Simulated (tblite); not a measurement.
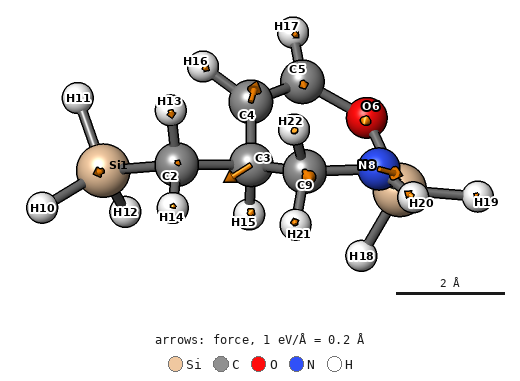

Starting geometry of C5H13NOSi2 with the computed forces as orange arrows. A ball-and-stick model, seen from a free direction.

Computed with tblite, GFN2-xTB geometry optimisation, gas phase. 

What follows when this structure is relaxed?

It isn't relaxed: the largest force vector, on a C atom, is 3.68 eV/Å. The final displacements have little in common with the starting forces (cosine between the two patterns 0.21). Over 133 geometry steps the energy falls by 23.5 kcal/mol. The largest moves after the best rigid fit, 0.54 Å, are those of H atoms. Largest moves by element: H 0.54 Å, O 0.48 Å, N 0.19 Å, C 0.19 Å, Si 0.15 Å. Among the contacts that change: O–Si 1.757 → 1.633 Å, C–C 1.454 → 1.532 Å, N–Si 1.777 → 1.717 Å, C–C 1.452 → 1.501 Å. Bond angles that change, for instance: Si–N–C 114.9° → 127.1°, C–C–C 120.1° → 111.2°, Si–N–H 109.0° → 117.1°. Among other motions, torsion angles change about O–Si by about 45°, C–O by about 35°, C–Si by about 30°. The run took 2.2 s on 1 thread of Arm Neoverse N1, on a shared host.
